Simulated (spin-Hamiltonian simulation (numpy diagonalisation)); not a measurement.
# Zeeman diagram of Rh²⁺

Levels of a spin Hamiltonian for Rh²⁺ with the field along z. Spin S = 1/2; g = 2.4156, 2.4833 and 1.9611 along x, y and z; A⊥(¹⁰³Rh) = −36.6 MHz and A∥(¹⁰³Rh) = −41.0 MHz.

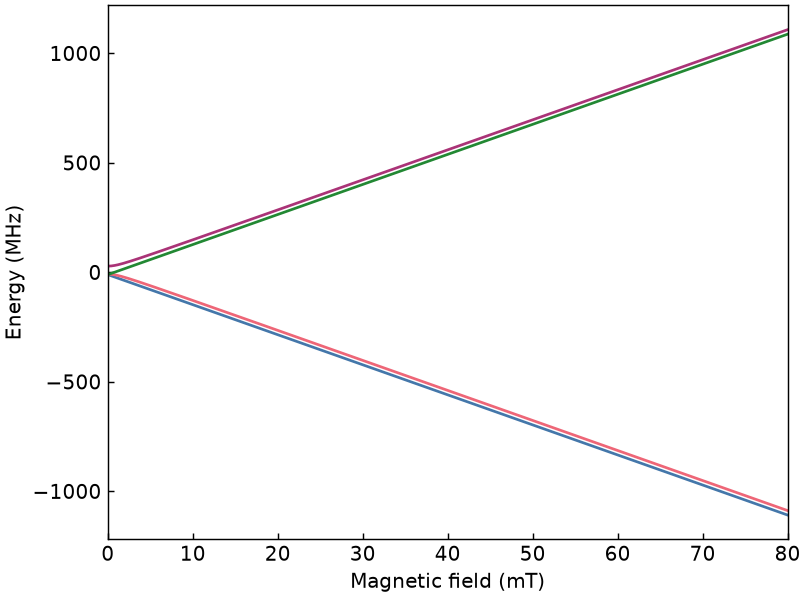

The diagram has 4 levels: 2S + 1 = 2 for the electron spin times 2I + 1 = 2 for the ¹⁰³Rh nucleus. At zero field they fall into three groups between 0 and 38.8 MHz above the lowest. The splitting comes from the hyperfine coupling alone. Towards strong fields the slopes approach ±g μ_B/2h = ±13.7 GHz/T. Within each bundle neighbouring levels end up about |A|/2 = 20.5 MHz apart, with A the hyperfine coupling along z.

Values given without a source come from calculations.
